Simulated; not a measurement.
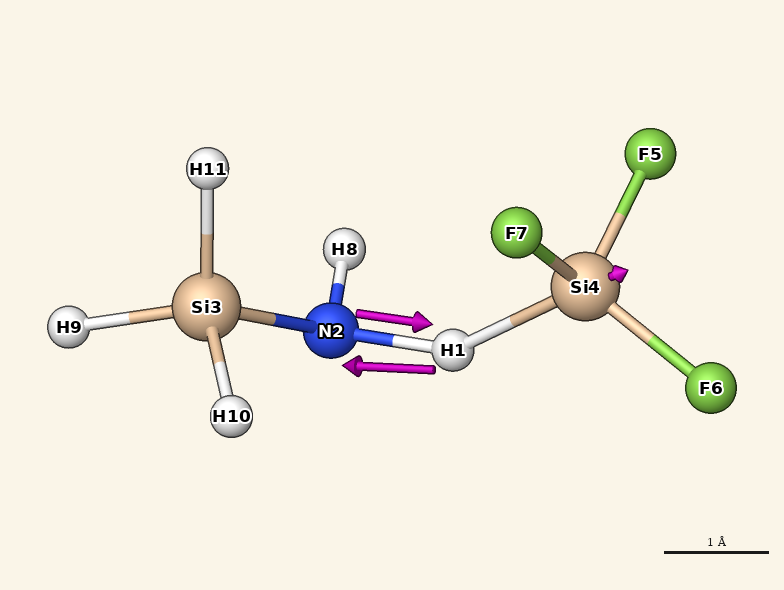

Arrows show the forces on the atoms, 0.7 Å of arrow for 1 eV/Å; forces under a tenth of the largest aren't drawn. The species is neutral and a spin doublet. Level of theory: PBE0-D4/def2-SVP.

On which atom is the force largest, and how large is it?

On H1: 1.41 eV/Å.

Which bond do the forces act along most?

H1–N2, now 1.284 Å: the forces pull its atoms together, so a first step downhill shortens it.

List the force components in the frame of the picture (x right, y up, z towards the viewer), in eV/Å.

| atom | Fx | Fy | Fz |
| --- | --- | --- | --- |
| H1 | −1.28 | 0.06 | −0.59 |
| N2 | 1.05 | −0.15 | 0.43 |
| Si3 | −0.01 | −0.02 | 0.00 |
| Si4 | 0.25 | 0.10 | 0.16 |
| F5 | −0.02 | −0.02 | 0.00 |
| F6 | −0.03 | 0.04 | 0.02 |
| F7 | 0.02 | −0.02 | −0.01 |
| H8 | 0.00 | 0.00 | 0.00 |
| H9 | 0.00 | 0.02 | 0.00 |
| H10 | 0.01 | 0.00 | 0.00 |
| H11 | 0.00 | 0.00 | −0.01 |

Timing: the PBE0-D4/def2-SVP run behind this (11 atoms in its input) needed 1.7 min of wall time on 4 threads of AMD EPYC 7R13. Command: `dft run in.yaml --threads 4 --pin off --events-out ev --progress --plain --max-ram 63488MiB --backend cpu`. The host was shared with other jobs. The program was a development build.
